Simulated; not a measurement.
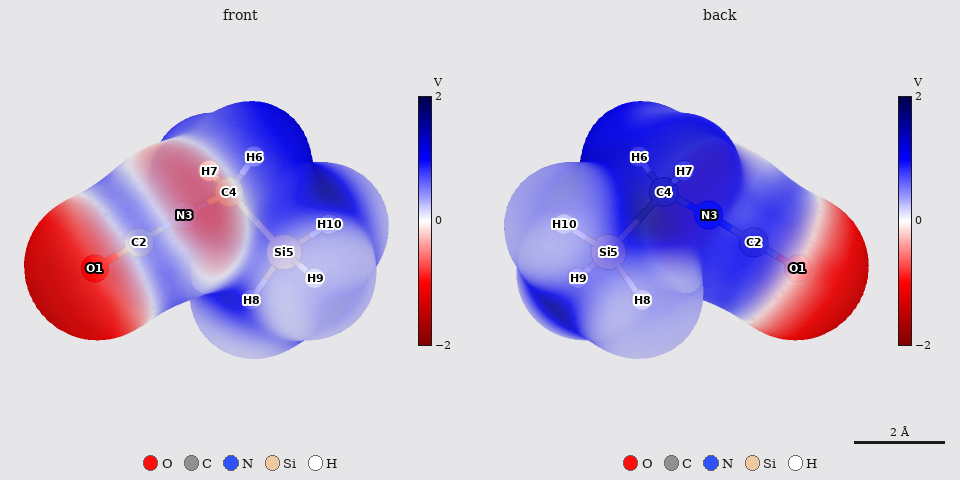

Figure 1: C$_{2}$H$_{5}$NOSi (SMILES O=C=NC[SiH3]). The electrostatic potential painted on the density surface at 0.002 e/bohr³, seen from the front and from behind; the colour scale runs from red (negative) to blue (positive).

These are results of RKS CAM-B3LYP/def2-SVP, not measurements.

```yaml
atoms:
  - { symbol: O, position_ang: [-2.6438, -2.6741, -0.1163] }
  - { symbol: C, position_ang: [-1.7681, -1.8970, -0.0610] }
  - { symbol: N, position_ang: [-0.9066, -1.0867, 0.0913] }
  - { symbol: C, position_ang: [0.2005, -0.3460, -0.4235] }
  - { symbol: Si, position_ang: [1.7897, -1.3892, -0.5266] }
  - { symbol: H, position_ang: [0.3901, 0.5203, 0.2296] }
  - { symbol: H, position_ang: [-0.0349, 0.0651, -1.4202] }
  - { symbol: H, position_ang: [1.5530, -2.5537, -1.4212] }
  - { symbol: H, position_ang: [2.1633, -1.8711, 0.8289] }
  - { symbol: H, position_ang: [2.8816, -0.5413, -1.0796] }
```

Question: Where is the surface potential most negative and most positive?

Answer: The most negative region (about −1.4 V) lies over O1, the most positive (about +1.5 V) over Si5. O1 is a likely acceptor of a hydrogen bond.

Cost: the CAM-B3LYP/def2-SVP relaxation behind this (10 atoms in its input) took 35 s (wall time) on 2 threads of Intel Xeon Platinum 8259CL (Skylake/Cascade Lake), with a peak memory of 0.26 GiB. The host was shared, so the time is rough. The program was a development build.
